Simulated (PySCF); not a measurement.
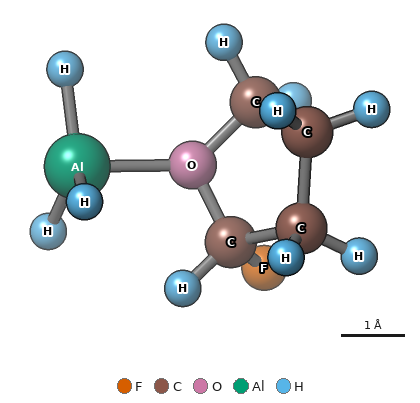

**Figure 1.** The structure (ball-and-stick view, seen at a tilt). Sticks mark near contacts. Bond lengths as drawn: Al–H 1.57 to 1.59 Å, Al–O 1.88 Å, C–C 1.53 to 1.54 Å, C–F 1.37 Å, C–H 1.09 to 1.10 Å and C–O 1.38 to 1.42 Å.

## Spin–spin coupling calculation of C$_{4}$H$_{10}$AlFO

The run: spin–spin coupling calculation of C$_{4}$H$_{10}$AlFO. Method and program: OLYP/pcseg-1 indirect spin-spin coupling, non-relativistic, gas phase (PySCF 2.14.0).

Some settings of this run were made unusual or wrong on purpose. The geometry comes from this level: GFN2-xTB.

## The input
```
{"job": {"kind": "j", "xc": "OLYP", "basis": "pcseg-1", "scf": {"aux": "cc-pvdz-ri", "max_cycle": 61}}, "charge": 0, "multiplicity": 1}
F      0.306922     0.692326    -2.140036
C      0.113842     0.829129    -0.787225
C     -1.376815     0.694536    -0.460701
C     -1.480329    -0.694491     0.191287
C     -0.131232    -1.325360    -0.146592
O      0.758742    -0.214357    -0.149144
Al     2.073494     0.369399     1.059357
H      0.591192     1.771377    -0.496291
H     -1.951241     0.760216    -1.384158
H     -1.697341     1.486231     0.211820
H     -1.578591    -0.597355     1.271960
H     -2.314504    -1.276376    -0.192512
H     -0.134409    -1.783714    -1.141946
H      0.234941    -2.034667     0.594000
H      1.160386     1.335767     1.929235
H      3.028129     1.071521     0.027482
H      2.389817    -1.072154     1.603555
```

The first line tells a small driver script what to run in PySCF; the rest is the geometry in Å.

Run as:
```bash
OMP_NUM_THREADS=1 python <driver script> task.json out
```

## Output
```
final grid: 133256 points
cycle   1  E = -575.6228044378  dE =  6.681e-01  |g| = 6.505e-01  |ddm| = 3.979e+00
cycle   2  E = -575.5062040165  dE =  1.166e-01  |g| = 1.059e+00  |ddm| = 1.336e+00
cycle   3  E = -575.7104674297  dE = -2.043e-01  |g| = 1.089e-01  |ddm| = 8.190e-01
cycle   4  E = -575.7129537147  dE = -2.486e-03  |g| = 4.302e-02  |ddm| = 1.388e-01
cycle   5  E = -575.7133887794  dE = -4.351e-04  |g| = 6.530e-03  |ddm| = 4.546e-02
cycle   6  E = -575.7133991452  dE = -1.037e-05  |g| = 1.602e-03  |ddm| = 8.275e-03
cycle   7  E = -575.7133996502  dE = -5.049e-07  |g| = 8.371e-04  |ddm| = 2.362e-03
cycle   8  E = -575.7133997772  dE = -1.271e-07  |g| = 1.483e-04  |ddm| = 6.747e-04
cycle   9  E = -575.7133997811  dE = -3.856e-09  |g| = 5.578e-05  |ddm| = 1.841e-04
cycle  10  E = -575.7133997818  dE = -7.103e-10  |g| = 1.198e-05  |ddm| = 6.420e-05
converged SCF energy = -575.7133997818

Indirect spin-spin couplings (Hz)
  i      j    bonds     total        FC       PSO       DSO        SD
  0 F    1 C    1   -266.498  -275.842    -4.071     1.179    12.236
  0 F    2 C    2     27.310    28.190    -2.054     0.062     1.112
  0 F    3 C    3     -0.014    -0.020     0.385    -0.158    -0.221
  0 F    4 C    3     -0.738    -0.533    -0.018    -0.018    -0.168
  0 F    5 O    2    -35.492   -19.488    -9.808    -0.073    -6.125
  0 F    6 Al   3      0.424     0.224     0.766    -0.204    -0.363
  0 F    7 H    2     48.792    51.221     1.477    -0.432    -3.474
  0 F    8 H    3     17.282    17.741    -0.412     0.859    -0.906
  0 F    9 H    3     22.511    23.671     0.621    -1.503    -0.278
  0 F   10 H    4      1.265     1.770     1.230    -1.606    -0.128
  0 F   12 H    4      1.542     1.190    -0.368     0.947    -0.226
  0 F   13 H    4     -0.190     0.349     1.162    -1.594    -0.107
  0 F   15 H    4      0.220    -0.101     0.332     0.210    -0.221
  0 F   16 H    4      1.942     2.262     0.666    -1.023     0.037
  1 C    2 C    1     49.188    50.069    -1.218     0.337         -
  1 C    3 C    2     -0.100    -0.014    -0.161     0.075         -
  1 C    4 C    2      0.622     0.896    -0.329     0.054         -
  1 C    5 O    1     12.981    10.731     2.472    -0.222         -
  1 C    6 Al   2      1.543     1.695    -0.177     0.025         -
  1 C    7 H    1    179.879   179.085    -0.770     1.565         -
  1 C    8 H    2     -3.615    -3.693    -0.089     0.167         -
  1 C    9 H    2      3.929     3.982    -0.228     0.175         -
  1 C   10 H    3      0.471     0.480     0.096    -0.105         -
  1 C   11 H    3      3.930     4.066     0.150    -0.286         -
  1 C   12 H    3      0.328     0.458    -0.170     0.040         -
  1 C   13 H    3      6.505     6.729     0.282    -0.506         -
  1 C   14 H    3      3.882     3.741    -0.133     0.274         -
  1 C   15 H    3      2.065     2.032    -0.157     0.190         -
  1 C   16 H    3      5.710     5.919     0.113    -0.322         -
  2 C    3 C    1     39.195    39.191    -0.246     0.251         -
  2 C    4 C    2      0.273     0.409    -0.189     0.053         -
  2 C    5 O    2     -1.311    -1.702     0.420    -0.029         -
  2 C    6 Al   3      0.062     0.076     0.028    -0.042         -
  2 C    7 H    2      5.365     5.425    -0.020    -0.040         -
  2 C    8 H    1    143.344   141.951     0.371     1.022         -
  2 C    9 H    1    144.622   143.233     0.415     0.974         -
  2 C   10 H    2     -2.343    -2.367     0.055    -0.031         -
  2 C   11 H    2     -0.881    -0.919     0.123    -0.085         -
  2 C   12 H    3      0.575     0.593     0.039    -0.057         -
  2 C   13 H    3      5.505     5.624     0.308    -0.427         -
  2 C   16 H    4      0.583     0.675     0.147    -0.240         -
  3 C    4 C    1     39.718    40.298    -0.843     0.264         -
  3 C    5 O    2     -0.903    -1.259     0.391    -0.035         -
  3 C    6 Al   3      0.115     0.148     0.005    -0.038         -
  3 C    7 H    3      2.980     3.070     0.265    -0.354         -
  3 C    8 H    2     -1.177    -1.193     0.080    -0.064         -
  3 C    9 H    2     -2.089    -2.136     0.127    -0.080         -
  3 C   10 H    1    142.155   140.764     0.441     0.950         -
  3 C   11 H    1    141.771   140.378     0.481     0.912         -
  3 C   12 H    2      1.104     1.207    -0.050    -0.053         -
  3 C   13 H    2     -0.253    -0.190     0.049    -0.112         -
  3 C   14 H    4      0.205     0.172    -0.017     0.050         -
  4 C    5 O    1      9.521    10.601    -0.893    -0.187         -
  4 C    6 Al   2     -0.283     0.094    -0.334    -0.044         -
  4 C    7 H    3      6.134     6.330     0.367    -0.563         -
  4 C    8 H    3      0.521     0.625     0.065    -0.169         -
  4 C    9 H    3      3.247     3.336     0.277    -0.367         -
  4 C   10 H    2     -2.761    -2.619    -0.150     0.008         -
  4 C   11 H    2      3.167     3.152     0.053    -0.038         -
  4 C   12 H    1    160.492   159.757    -0.381     1.117         -
  4 C   13 H    1    155.132   154.483    -0.416     1.066         -
  4 C   14 H    3     -0.156    -0.067     0.052    -0.141         -
  4 C   15 H    3      2.541     2.721     0.138    -0.317         -
  4 C   16 H    3      1.970     1.898    -0.071     0.142         -
  5 O    7 H    2    -12.743   -12.787     0.120    -0.076         -
  5 O    8 H    3     -0.686    -0.775    -0.101     0.191         -
  5 O    9 H    3     -1.711    -1.769    -0.046     0.104         -
  5 O   10 H    3      0.170     0.167     0.017    -0.015         -
  5 O   11 H    3     -4.430    -4.553    -0.094     0.216         -
  5 O   12 H    2     -3.410    -3.100    -0.263    -0.047         -
  5 O   13 H    2     -7.207    -6.627    -0.507    -0.073         -
  5 O   14 H    2     -3.027    -2.998     0.057    -0.086         -
  5 O   15 H    2     -6.675    -6.651     0.074    -0.098         -
  5 O   16 H    2     -7.813    -7.780     0.101    -0.133         -
  6 Al   7 H    3      1.770     1.739    -0.283     0.314         -
  6 Al  12 H    3      1.144     1.414     0.090    -0.360         -
  6 Al  13 H    3      0.869     0.961    -0.134     0.041         -
  6 Al  14 H    1    239.952   241.118    -1.501     0.335         -
  6 Al  15 H    1    268.938   270.133    -1.512     0.316         -
  6 Al  16 H    1    253.017   254.032    -1.330     0.315         -
  7 H    8 H    3      0.228     0.658     1.086    -1.516         -
  7 H    9 H    3      3.175     2.765    -0.347     0.757         -
  7 H   10 H    4     -0.250     0.026     0.664    -0.940         -
  7 H   11 H    4     -1.185    -0.563     1.391    -2.014         -
  7 H   12 H    4     -1.206    -0.469     1.497    -2.234         -
  7 H   13 H    4     -0.801    -0.119     1.445    -2.127         -
  7 H   14 H    4     -0.807    -1.667    -1.083     1.943         -
  7 H   15 H    4     -0.385    -1.164    -1.020     1.799         -
  7 H   16 H    4     -1.150    -0.093     0.415    -1.473         -
  8 H    9 H    2    -13.011   -12.688     1.702    -2.025         -
  8 H   10 H    3      5.879     6.618     1.486    -2.224         -
  8 H   11 H    3      6.271     6.037    -0.241     0.476         -
  8 H   13 H    4     -1.184    -0.563     1.329    -1.950         -
  8 H   14 H    5     -0.177     0.073     0.687    -0.937         -
  8 H   15 H    5     -0.346     0.024     0.688    -1.058         -
  8 H   16 H    5     -0.561    -0.071     0.764    -1.254         -
  9 H   10 H    3      8.212     7.898    -0.325     0.638         -
  9 H   11 H    3      0.561     1.098     1.093    -1.630         -
  9 H   12 H    4     -1.039    -0.405     1.375    -2.010         -
  9 H   14 H    5      0.791     0.307    -0.533     1.018         -
  9 H   15 H    5     -0.155     0.152     0.378    -0.684         -
  9 H   16 H    5     -0.340     0.101     0.421    -0.861         -
 10 H   11 H    2    -11.420   -11.011     1.804    -2.213         -
 10 H   12 H    3      9.174    10.035     1.649    -2.510         -
 10 H   13 H    3      5.497     5.264    -0.140     0.373         -
 10 H   14 H    5      0.789     0.363    -0.555     0.981         -
 10 H   15 H    5     -0.528     0.051     0.454    -1.033         -
 11 H   12 H    3      2.909     2.717    -0.094     0.285         -
 11 H   13 H    3      0.044     0.394     0.847    -1.197         -
 11 H   15 H    5     -0.268     0.233     0.744    -1.245         -
 11 H   16 H    5     -0.264     0.001     0.605    -0.869         -
 12 H   13 H    2     -8.846    -8.488     1.592    -1.950         -
 12 H   14 H    4     -0.188     0.406     0.920    -1.515         -
 12 H   15 H    4     -0.517    -0.145     0.509    -0.881         -
 12 H   16 H    4     -0.189    -0.072     0.446    -0.562         -
 13 H   15 H    4     -0.744    -0.065     0.432    -1.111         -
 13 H   16 H    4      0.309    -0.593    -1.065     1.967         -
 14 H   15 H    2      6.315     7.686     0.139    -1.510         -
 14 H   16 H    2      4.254     5.767     0.159    -1.672         -
 15 H   16 H    2      3.096     4.741     0.209    -1.855         -
```

## Outcome

- outcome: converged
- total energy: −575.713400 hartree
- HOMO: −6.01 eV
- LUMO: −0.25 eV
- dipole moment: 5.09 D
- hardware: 1 CPU thread, shared host
- wall time: 22 s
- peak memory: 0.5 GiB

## Diagnosis

Some settings of this run were drawn to be unusual or wrong. It converged; results that depend on the unusual settings are not reference values.

Hardware: one thread of Arm Neoverse V1. The machine was shared with other jobs.
